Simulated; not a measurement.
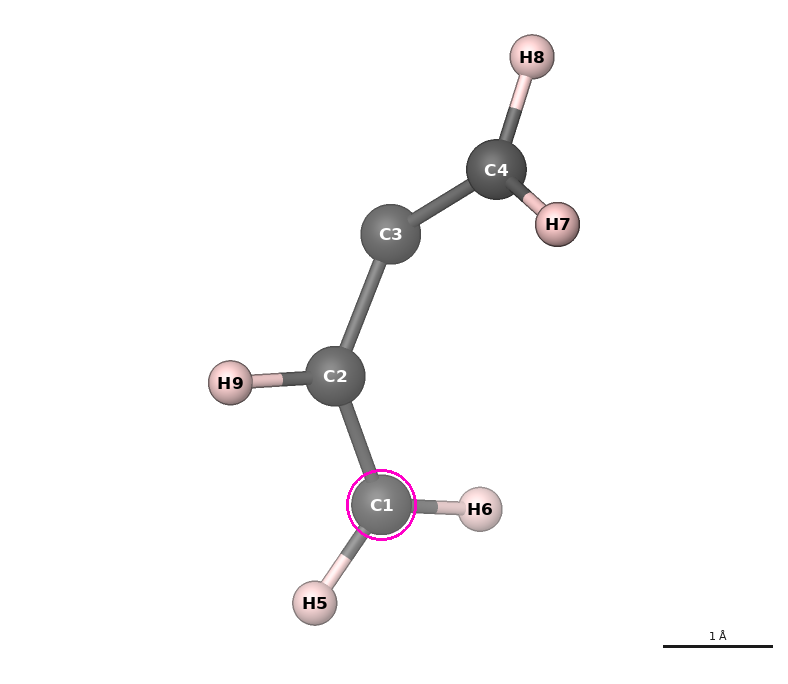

Orthographic view. Atoms fade into the background with distance from the viewer. The species has charge −1 and is a spin singlet. The computed structure is the end point of a PBE-D4/def2-SVPD optimisation. No frequency run is at hand to confirm it as a minimum.

### Which atoms are bonded to the circled atom?

The circled atom is C1; it is bonded to C2, H5, H6.

### What is the shortest path along bonds from the circled atom to H7?

C1–C2–C3–C4–H7, 4 bonds; through space the two are 3.66 Å apart.

### Which atom is nearest the viewer?

H7, 1.4 Å in front of the mean position.

### Which two atoms are farthest apart in space?

H5 and H8, 5.52 Å.

Timing: the calculation behind this (9 atoms in its input) took 14 s on 2 threads of AMD EPYC 9B45. The host was shared with other jobs. The program was a development build.
